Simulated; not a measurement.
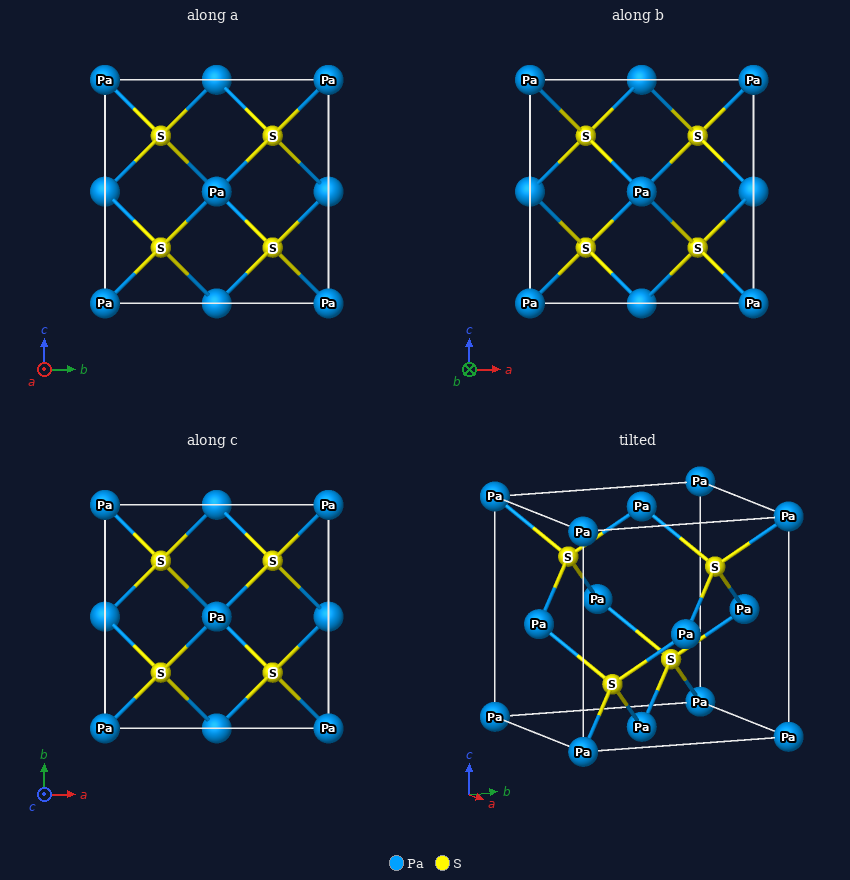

Structure drawing (ball-and-stick), viewed along the a axis, along the b axis, along the c axis and slightly off an axis. The frame is the conventional unit cell; atoms at its boundary are shown with their periodic copies.

Lattice parameters: a = 6.071 Å, b = 6.071 Å, c = 6.071 Å, α = 90.00°, β = 90.00°, γ = 90.00°.

Q: Reconstruct the structure as a table of Wyckoff sites.

A: Space group F-43m (No. 216).
| atom | site | x | y | z |
| --- | --- | --- | --- | --- |
| Pa | 4a | 0.0000 | 0.0000 | 0.0000 |
| S | 4d | 0.2500 | 0.2500 | 0.7500 |

The structure was taken from a structure type filled with these elements by a generator (whether the compound takes this form wasn't checked). The cell was then strained or its atoms displaced on purpose. An electronic-structure calculation with the program was run on it.

Timing: a run of the PBEsol single point behind this (2 atoms in its input) took 7.5 s on 4 threads of Arm Neoverse N1, with a peak memory of 0.45 GiB. The host was shared, so the time is rough. The program was a development build.
